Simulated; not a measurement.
# PbS (zincblende): the equilibrium volume

At what volume is PbS (zincblende) free of pressure? The cell was built by placing the elements on the sites of a structure type; the runs don't test whether it is the stable form.

Program: an electronic-structure code. Level of theory: DFT PBEsol, scalar-relativistic, plane waves, PAW. These are calculated values, not measurements.

## 1. The system as given

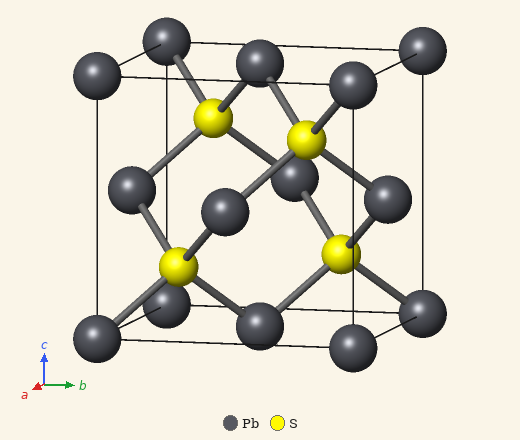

Start, viewed slightly off an axis; lead dark grey, sulfur yellow. Atoms on the faces are drawn again on the opposite ones. The cell drawn here is the conventional one.

As a file:

```cif
data_structure
_symmetry_space_group_name_H-M 'F-43m'
_symmetry_Int_Tables_number 216
_cell_length_a 6.5993
_cell_length_b 6.5993
_cell_length_c 6.5993
_cell_angle_alpha 90.000
_cell_angle_beta 90.000
_cell_angle_gamma 90.000
_cell_volume 287.41
loop_
_atom_site_label
_atom_site_type_symbol
_atom_site_symmetry_multiplicity
_atom_site_Wyckoff_symbol
_atom_site_fract_x
_atom_site_fract_y
_atom_site_fract_z
_atom_site_occupancy
Pb1 Pb 4 a 0.00000 0.00000 0.00000 1
S1 S 4 d 0.25000 0.25000 0.75000 1
```

## 2. At the starting volume

File input.yaml:

```yaml
crystal:
  lattice:
    - [0.0, 3.2996722585, 3.2996722585]
    - [3.2996722585, 0.0, 3.2996722585]
    - [3.2996722585, 3.2996722585, 0.0]
  atoms:
    - { symbol: Pb, position: [0.0, 0.0, 0.0] }
    - { symbol: S, position: [0.25, 0.25, 0.25] }
basis:
  ecutwfc: 420
  ecutrho_ratio: 4
kpoints:
  mp_grid: { grid: [10, 10, 10] }
hamiltonian:
  xc: pbesol
scf:
  occupations: { method: gaussian, width: 0.05 }
output:
  forces: true
  stress: true
  eigenvalues: true
```

Command:

```
dft run input.yaml --threads 4 --pin off --max-ram 9216MiB --backend cpu --events-out ev --progress --plain --runs-dir out
```

What it wrote, shortened:

```text
Warning: RAYON_NUM_THREADS=4 ignored (pool sized by the plan → 4); use --threads N
[...]
Pseudopotentials: kind: paw
Pseudopotential: Pb, paw, valence charge 14, recommended cutoff 420 eV (normal), Pb.paw
Pseudopotential: S, paw, valence charge 6, recommended cutoff 420 eV (normal), S.paw
Functional definition: PBEsol
[...]
Crystal: 2 atoms, lattice volume = 71.853 Å³
Basis set: ecut = 420 eV, 1411 PW (Γ), exchange–correlation on 64×64×64 points (8 copies of the dense FFT grid, shifted against one another)
Bands: 14, of which v1, the nominal top of the filled ones, is band 10 counted from 1 (9 counted from 0)
Symmetry: 24 space group operations
Space group: F-43m (ITA 216), of the structure as read, at distance tolerance 4.2e-5 Å
k-points: 47 of 1000 (time reversal used)
[...]
SCF iter   1: F=—  HF=-12640.395165 eV  |F-HF|=—  |Δ(HF+E_count)|=         —  Δρ=1.95e-3  dr2=3.17e-3  ethr=1.77e-3  ⟨swp⟩=6.4  Hψ=4039  notcnv=0
[...]
SCF iter   6: F=-12640.393996 eV  HF=-12640.393996 eV  |F-HF|=2.30e-8  |Δ(HF+E_count)|=   3.24e-6  Δρ=9.12e-6  dr2=5.01e-8  ethr=5.00e-10  ⟨swp⟩=7.4  Hψ=3580  notcnv=0
[...]
SCF converged after 6 iterations
Free energy (F): -12640.393996 eV
[...]
E sigma→0 (E₀):  -12640.393996 eV
Fermi energy:    5.003289 eV
[...]
--- Forces (eV/Å), atoms counted from 1 ---
  atom   1  Pb    -0.00000000     0.00000000    -0.00000000
  atom   2  S      0.00000000    -0.00000000     0.00000000
[...]
--- Stress (GPa, compression-positive) ---
       -0.946100       0.000000      -0.000000
        0.000000      -0.946100       0.000000
       -0.000000       0.000000      -0.946100
  P = ⅓ Tr σ = -0.9461 GPa (-9.461 kbar)
--- Band table (eV; the first three rows and the last of 47) ---
  k-point 0: bands = ["-11.9340", "-11.9340", "-11.9340", "-11.8946", "-11.8946", "-7.9530", "-1.2927", "2.9317", "2.9317", "2.9317", "7.0986", "7.0986", "7.0986", "9.7943"]
[...]
```

It took 1.5 s on 4 threads of Intel Xeon at 2.70GHz, shared host; peak memory 0.43 GiB.

Result: volume 35.926 Å³/atom, pressure -0.95 GPa, mesh gap 0.74 eV.

## 3. Next volume: 35.700 Å³/atom

Changes to input.yaml since step 2:

```diff
@@ -2,5 +2,5 @@
   lattice:
-    - [0.0, 3.2996722585, 3.2996722585]
-    - [3.2996722585, 0.0, 3.2996722585]
-    - [3.2996722585, 3.2996722585, 0.0]
+    - [0.0, 3.2927202471, 3.2927202471]
+    - [3.2927202471, 0.0, 3.2927202471]
+    - [3.2927202471, 3.2927202471, 0.0]
   atoms:
```

Command:

```
dft run input.yaml --threads 4 --pin off --max-ram 9216MiB --backend cpu --events-out ev --progress --plain --runs-dir out
```

What it wrote, shortened:

```text
Warning: RAYON_NUM_THREADS=4 ignored (pool sized by the plan → 4); use --threads N
[...]
Pseudopotentials: kind: paw
Pseudopotential: Pb, paw, valence charge 14, recommended cutoff 420 eV (normal), Pb.paw
Pseudopotential: S, paw, valence charge 6, recommended cutoff 420 eV (normal), S.paw
Functional definition: PBEsol
[...]
Crystal: 2 atoms, lattice volume = 71.399 Å³
Basis set: ecut = 420 eV, 1411 PW (Γ), exchange–correlation on 64×64×64 points (8 copies of the dense FFT grid, shifted against one another)
Bands: 14, of which v1, the nominal top of the filled ones, is band 10 counted from 1 (9 counted from 0)
Symmetry: 24 space group operations
Space group: F-43m (ITA 216), of the structure as read, at distance tolerance 4.1e-5 Å
k-points: 47 of 1000 (time reversal used)
[...]
SCF iter   1: F=—  HF=-12640.397584 eV  |F-HF|=—  |Δ(HF+E_count)|=         —  Δρ=1.96e-3  dr2=3.22e-3  ethr=1.77e-3  ⟨swp⟩=6.4  Hψ=4045  notcnv=0
[...]
SCF iter   6: F=-12640.396360 eV  HF=-12640.396360 eV  |F-HF|=2.40e-8  |Δ(HF+E_count)|=   3.04e-6  Δρ=6.35e-6  dr2=2.58e-8  ethr=5.00e-10  ⟨swp⟩=7.3  Hψ=3584  notcnv=0
[...]
SCF converged after 6 iterations
Free energy (F): -12640.396360 eV
[...]
E sigma→0 (E₀):  -12640.396360 eV
Fermi energy:    5.067644 eV
[...]
--- Forces (eV/Å), atoms counted from 1 ---
  atom   1  Pb    -0.00000000     0.00000000     0.00000000
  atom   2  S      0.00000000    -0.00000000     0.00000000
[...]
--- Stress (GPa, compression-positive) ---
       -0.722040      -0.000000      -0.000000
        0.000000      -0.722040       0.000000
       -0.000000       0.000000      -0.722040
  P = ⅓ Tr σ = -0.7220 GPa (-7.220 kbar)
--- Band table (eV; the first three rows and the last of 47) ---
  k-point 0: bands = ["-11.8674", "-11.8674", "-11.8674", "-11.8267", "-11.8267", "-7.9232", "-1.2066", "2.9826", "2.9826", "2.9826", "7.1663", "7.1663", "7.1663", "9.8692"]
[...]
```

Run time: 1.5 s. Hardware: 4 threads of Intel Xeon at 2.70GHz, shared host; peak memory 0.43 GiB.

This gives: volume 35.700 Å³/atom, pressure -0.72 GPa, gap on the mesh 0.73 eV.

## 4. Volume 35.019 Å³/atom

Changes to input.yaml since step 3:

```diff
@@ -2,5 +2,5 @@
   lattice:
-    - [0.0, 3.2927202471, 3.2927202471]
-    - [3.2927202471, 0.0, 3.2927202471]
-    - [3.2927202471, 3.2927202471, 0.0]
+    - [0.0, 3.271665535, 3.271665535]
+    - [3.271665535, 0.0, 3.271665535]
+    - [3.271665535, 3.271665535, 0.0]
   atoms:
```

Command:

```
dft run input.yaml --threads 4 --pin off --max-ram 9216MiB --backend cpu --events-out ev --progress --plain --runs-dir out
```

What it wrote, shortened:

```text
Warning: RAYON_NUM_THREADS=4 ignored (pool sized by the plan → 4); use --threads N
[...]
Pseudopotentials: kind: paw
Pseudopotential: Pb, paw, valence charge 14, recommended cutoff 420 eV (normal), Pb.paw
Pseudopotential: S, paw, valence charge 6, recommended cutoff 420 eV (normal), S.paw
Functional definition: PBEsol
[...]
Crystal: 2 atoms, lattice volume = 70.038 Å³
Basis set: ecut = 420 eV, 1363 PW (Γ), exchange–correlation on 64×64×64 points (8 copies of the dense FFT grid, shifted against one another)
Bands: 14, of which v1, the nominal top of the filled ones, is band 10 counted from 1 (9 counted from 0)
Symmetry: 24 space group operations
Space group: F-43m (ITA 216), of the structure as read, at distance tolerance 4.1e-5 Å
k-points: 47 of 1000 (time reversal used)
[...]
SCF iter   1: F=—  HF=-12640.400833 eV  |F-HF|=—  |Δ(HF+E_count)|=         —  Δρ=2.03e-3  dr2=3.36e-3  ethr=1.77e-3  ⟨swp⟩=6.5  Hψ=4099  notcnv=0
[...]
SCF iter   6: F=-12640.399489 eV  HF=-12640.399489 eV  |F-HF|=2.37e-8  |Δ(HF+E_count)|=   3.02e-6  Δρ=6.44e-6  dr2=2.59e-8  ethr=5.00e-10  ⟨swp⟩=7.4  Hψ=3592  notcnv=0
[...]
SCF converged after 6 iterations
Free energy (F): -12640.399489 eV
[...]
E sigma→0 (E₀):  -12640.399489 eV
Fermi energy:    5.265962 eV
[...]
--- Forces (eV/Å), atoms counted from 1 ---
  atom   1  Pb    -0.00000000     0.00000000     0.00000000
  atom   2  S      0.00000000    -0.00000000    -0.00000000
[...]
--- Stress (GPa, compression-positive) ---
       -0.002407      -0.000000      -0.000000
       -0.000000      -0.002407       0.000000
       -0.000000       0.000000      -0.002407
  P = ⅓ Tr σ = -0.0024 GPa (-0.024 kbar)
--- Band table (eV; the first three rows and the last of 47) ---
  k-point 0: bands = ["-11.6634", "-11.6634", "-11.6634", "-11.6184", "-11.6184", "-7.8317", "-0.9417", "3.1397", "3.1397", "3.1397", "7.3740", "7.3740", "7.3740", "10.0997"]
[...]
```

Wall time 1.5 s (4 threads of Intel Xeon at 2.70GHz, shared host); peak memory 0.42 GiB.

Read off: volume 35.019 Å³/atom, pressure 0.00 GPa, gap on the mesh 0.68 eV.

## 5. The volume search in one table

| step | level | mesh | relaxed | volume (Å³/atom) | pressure (GPa) |
| --- | --- | --- | --- | --- | --- |
| 2 | PBEsol | 10×10×10 | nothing | 35.926 | -0.95 |
| 3 | PBEsol | 10×10×10 | nothing | 35.700 | -0.72 |
| 4 | PBEsol | 10×10×10 | nothing | 35.019 | 0.00 |

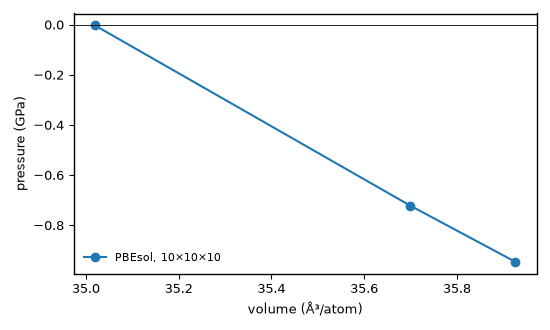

Pressure against volume, run by run.

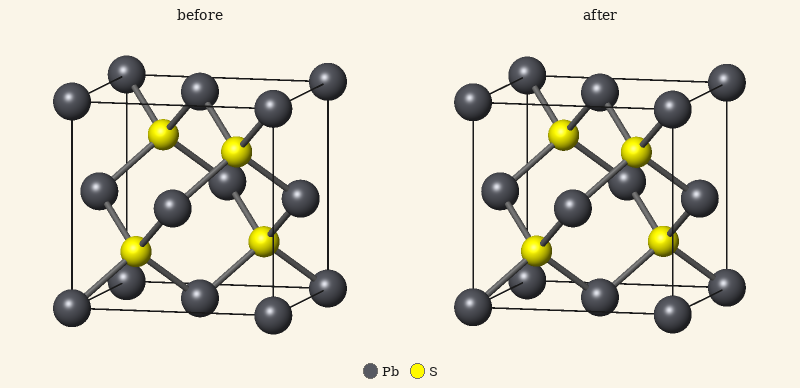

The structure before (left) and after (right), at one scale. Drawn in the start's conventional cell.

The cell before and after:

| cell as typed | before | after | change |
| --- | --- | --- | --- |
| a (Å) | 4.666 | 4.627 | -0.8 % |
| b (Å) | 4.666 | 4.627 | -0.8 % |
| c (Å) | 4.666 | 4.627 | -0.8 % |
| volume (Å³/atom) | 35.926 | 35.019 | -2.5 % |
| shortest distance (Å) | 2.858 | 2.833 | -0.8 % |
| space group | F-43m | F-43m | same |

## 6. Summary of results

```
         quantity                                                                      value
           volume                                                             35.019 Å³/atom
         pressure                                                                   0.00 GPa
conventional cell  a = 6.543 Å, b = 6.543 Å, c = 6.543 Å, α = 90.00°, β = 90.00°, γ = 90.00°
  gap on the mesh                                                                    0.68 eV
```

In words: From the first run shown, the volume went from 35.93 to 35.02 Å³/atom (-2.5 %) in 3 runs, where the pressure is zero within 0.01 GPa. Spin–orbit coupling is left out, though the cell holds Pb; in elements this heavy it can shift levels and gaps by tenths of an eV.

These are semilocal Kohn-Sham gaps, which aren't the measured quantity. Such gaps usually fall short of the measured ones; spin-orbit coupling, left out here, narrows gaps with Pb, so the two errors partly cancel.
